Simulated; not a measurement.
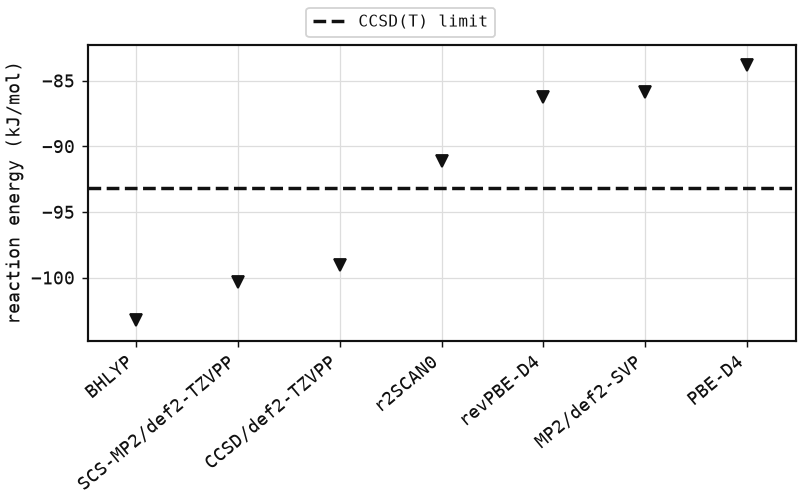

Electronic reaction energy of C₂H₈AlFSi (C[CH]([AlH2])[SiH2]F) + GeSiNH₇ (N[SiH2][GeH3]) → AlGeSiNH₈ ([AlH2][NH][SiH2][GeH3]) + C₂H₇FSi (CC[SiH2]F) (SMILES in brackets) at several levels (functionals in def2-TZVPP unless a basis is named), isolated molecules at PBE0-D4 triple-zeta geometries, minima by their frequencies, no zero-point or thermal terms. The line is frozen-core CCSD(T) at the basis limit (MP2 extrapolated from triple and quadruple zeta, plus CCSD(T) less MP2 in a smaller set). No dispersion term is added to BHLYP and r2SCAN0. The distance of SCS-MP2/def2-TZVPP, CCSD/def2-TZVPP and MP2/def2-SVP to the limit includes basis error.

### Which level comes closest to the line (CCSD(T) limit), and which misses most?

Closest r2SCAN0 (−91.1 kJ/mol), against −93.2 kJ/mol; farthest BHLYP (−103.2 kJ/mol).

### Give the values.

```csv
level,kJ/mol,less CCSD(T) limit
BHLYP,−103.2,−10.1
SCS-MP2/def2-TZVPP,−100.3,−7.1
CCSD/def2-TZVPP,−99.0,−5.8
r2SCAN0,−91.1,2.1
revPBE-D4,−86.2,7.0
MP2/def2-SVP,−85.8,7.4
PBE-D4,−83.9,9.3
CCSD(T) limit,−93.2,0.0
```

Caveats: no scalar relativity up to krypton; outer-core shells are correlated without core-valence functions, which makes the correlated values less sure; one conformer of each flexible molecule.
